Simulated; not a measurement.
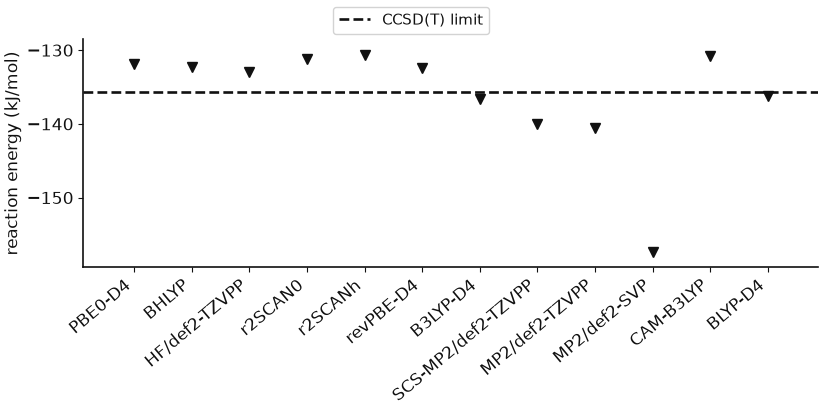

Electronic reaction energy of C₂H₇BO (CBCO) + CH₇NSi (C[SiH2]N) → C₂H₁₀BNSi (CBN[SiH2]C) + CH₄O (CO) (SMILES in brackets) at several levels (functionals in def2-TZVPP unless a basis is named), isolated molecules at PBE0-D4 triple-zeta geometries, minima by their frequencies, no zero-point or thermal terms. The line is frozen-core CCSD(T) at the basis limit (MP2 extrapolated from triple and quadruple zeta, plus CCSD(T) less MP2 in a smaller set). No dispersion term is added to BHLYP, r2SCAN0, r2SCANh and CAM-B3LYP. The distance of SCS-MP2/def2-TZVPP, MP2/def2-TZVPP and MP2/def2-SVP to the limit includes basis error.

### What range do the values span, the line included?

From −157.3 kJ/mol (MP2/def2-SVP) to −130.6 kJ/mol (r2SCANh).

### Which level comes closest to the line (CCSD(T) limit), and which misses most?

Closest BLYP-D4 (−136.2 kJ/mol), against −135.7 kJ/mol; farthest MP2/def2-SVP (−157.3 kJ/mol).

Note: one conformer of each flexible molecule.
